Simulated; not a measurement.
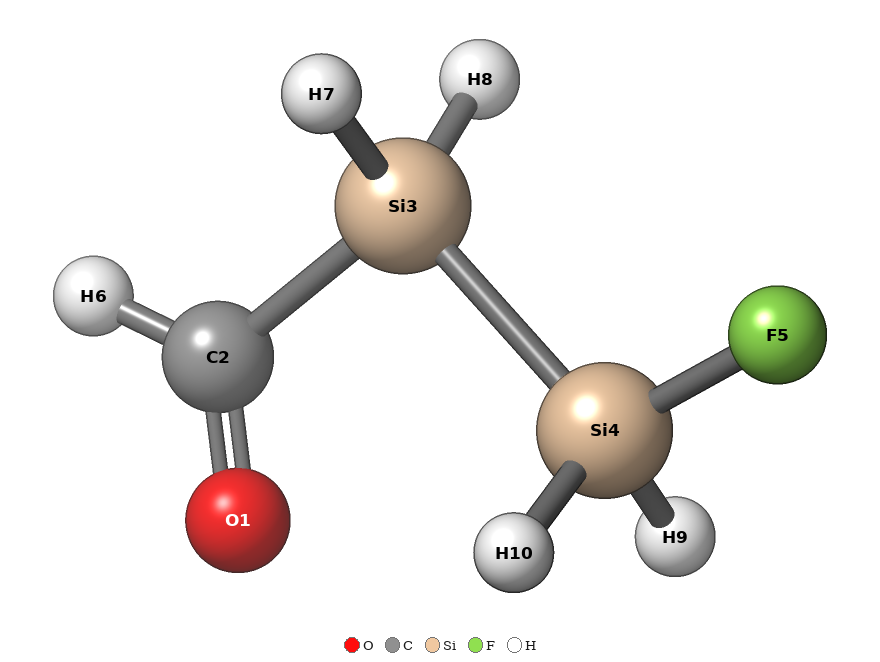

Atoms carry their numbers in the input. Computed geometry: PBE-D4/def2-SVP optimisation. No frequency run is at hand to confirm it as a minimum.

Give these bond angles: O1–C2–Si3, O1–C2–H6, Si3–C2–H6, C2–Si3–Si4, C2–Si3–H7, Si4–Si3–H7, Si3–Si4–F5, Si3–Si4–H9, F5–Si4–H9.

| angle | degrees |
| --- | --- |
| O1–C2–Si3 | 118.6 |
| O1–C2–H6 | 120.0 |
| Si3–C2–H6 | 121.4 |
| C2–Si3–Si4 | 99.8 |
| C2–Si3–H7 | 109.8 |
| Si4–Si3–H7 | 114.6 |
| Si3–Si4–F5 | 109.4 |
| Si3–Si4–H9 | 110.5 |
| F5–Si4–H9 | 108.0 |

Time and hardware: the calculation behind this (10 atoms in its input) needed 24 s (wall time) on 4 threads of Arm Neoverse V1. The host was shared with other jobs. The program was a development build.
